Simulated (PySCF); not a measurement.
# Run report: C³⁺, atomic calculation

System: C³⁺, configuration 1s2 2s1, multiplicity 2.
Method: unrestricted M06-2X, 6-31G*, non-relativistic, point nucleus (PySCF).

## The input
```python
from pyscf import gto, scf, dft, mp, cc
import basis_set_exchange as bse
mol = gto.M(atom="C 0 0 0", charge=3, spin=1, symmetry="D2h",
            basis=gto.basis.parse(bse.get_basis("6-31G*", elements=["C"], fmt="nwchem", header=False)))
mf = dft.UKS(mol, xc="M062X")
mf.irrep_nelec = {'Ag': (2, 1)}
mf.kernel()
```

The script is an equivalent of what the driver set up; the driver started from orbitals of its own, so the log can be shorter than this script's would be, and it computed the properties (radii, ⟨L²⟩, response) afterwards. It also set what the script leaves out: ang = 14. It held the occupations shell by shell, which the script's counts by irreducible representation don't always enforce.

Hardware: 1 thread of AMD EPYC, 163 GiB of memory available, shared host.

The run was one of a batch that the task file lists, launched with:
```bash
OMP_NUM_THREADS=1 python <driver script> TASK.json OUT
```

## The program's output (extracts)
```
damping factor = 0
level_shift factor = 0
DIIS = <class 'pyscf.scf.diis.CDIIS'>
diis_start_cycle = 1
diis_space = 10
diis_damp = 0
SCF conv_tol = 1e-09
SCF conv_tol_grad = None
number electrons alpha = 2  beta = 1
XC functionals = M062X
    Y. Zhao and D. G. Truhlar.,  Theor. Chem. Acc. 120, 215 (2008)
    Y. Zhao and D. G. Truhlar.,  Theor. Chem. Acc. 120, 215 (2008)
cycle= 1 E= -34.7738632578738  delta_E= -0.000297  |g|= 0.00259  |ddm|= 0.0218
cycle= 2 E= -34.7738647122422  delta_E= -1.45e-06  |g|= 0.000198  |ddm|= 0.00236
cycle= 3 E= -34.7738647257138  delta_E= -1.35e-08  |g|= 4.67e-06  |ddm|= 0.000274
cycle= 4 E= -34.7738647257281  delta_E= -1.43e-11  |g|= 1.07e-07  |ddm|= 9.79e-06
converged SCF energy = -34.7738647257281  <S^2> = 0.75000037  2S+1 = 2.0000004
```

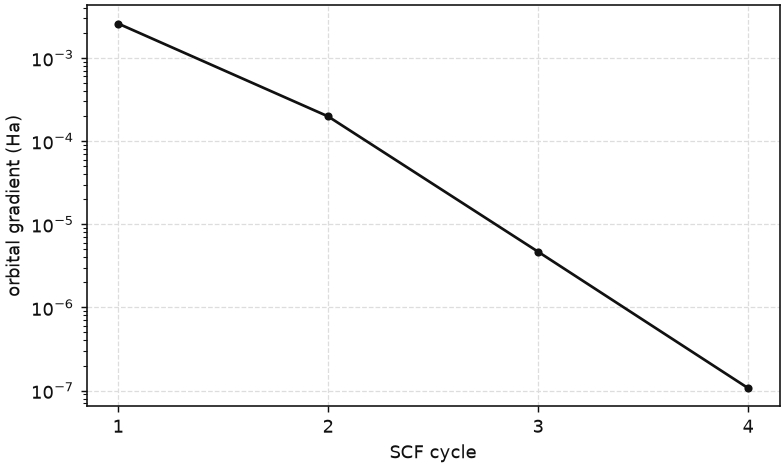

**Figure 1.** Convergence: orbital gradient against the SCF cycle. The residual falls at every step. It goes from 0.0026 to 1.1×10⁻⁷ in 4 steps.

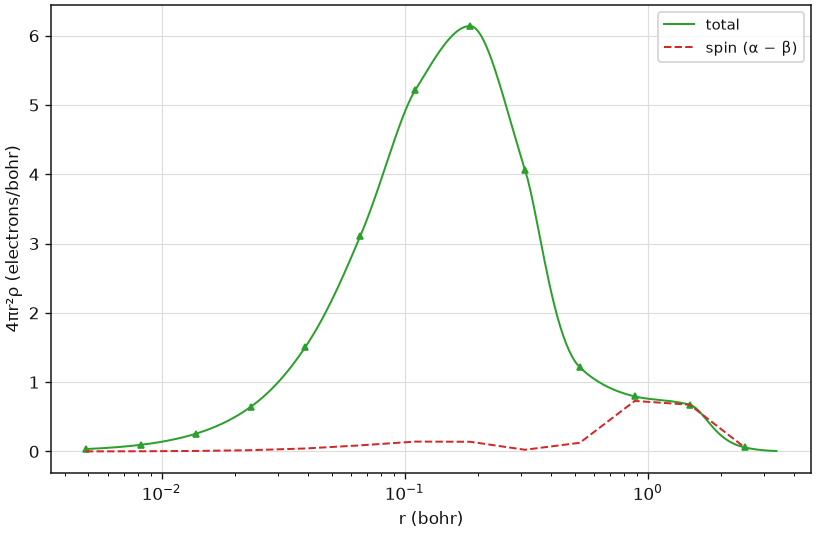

**Figure 2.** Spherically averaged radial density 4πr²ρ of the mean field and its spin part; markers are the stored points, which are sparse, and the line is a monotone interpolation between them. The largest stored value is 6.14 electrons/bohr at r = 0.19 bohr. Root-mean-square radii of the shells: 1s 0.312, 2s 1.40 bohr.

## What the run reported

| quantity | value |
| --- | --- |
| outcome | converged |
| total energy | −34.773865 hartree |
| kinetic energy | 34.321089 hartree |
| ⟨S²⟩ | 0.750 |
| SCF iterations | 4 |

## What is odd here

This input holds a deliberate oddity: angular grid far too coarse. The program ran to the end. The state is spherical (⟨L²⟩ = 0), so a coarse angular grid should matter little or not at all here.

Time and hardware: the PySCF run behind this needed 0.04 s of wall time on one thread of AMD EPYC 7R43. The machine was shared with other jobs, which can slow a run.
